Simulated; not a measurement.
Pu³⁹⁺ (Z = 94, 55 electrons); electrons: [Kr] 4d10 4f9 (4f5/2: 6, 4f7/2: 3). The calculation used the in-house radial solver at this level: Dirac Kohn-Sham, PBE, spin-unpolarised, spherical densities, point nucleus.

```
Z 94
configuration [Kr] 4d10 4f9
relativity Dirac
functional pbe,pbe
spin unpolarised
j_filling energy
nucleus point
c 137.035999084
```

The run was one of a batch (task.json lists them), launched with:
```bash
python run_ks.py task.json out
```

Wanted: the number of electrons inside radius r (solid) and the radial density 4πr²ρ (dashed).

The count levels off at 55 electrons. Half of them lie within 0.182 bohr, 90 % within 0.407 bohr and 99 % within 0.584 bohr. The radial density has minima at 0.0176, 0.0726 and 0.210 bohr, where the count stands at 2.1, 10.9 and 30.4; these part the shells that the density resolves.

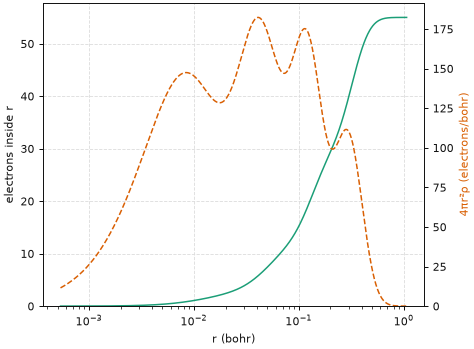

Timing: the run behind this took 0.13 s of wall time on one thread of Intel Xeon Platinum 8488C. The host was shared with other jobs, which can slow a run.
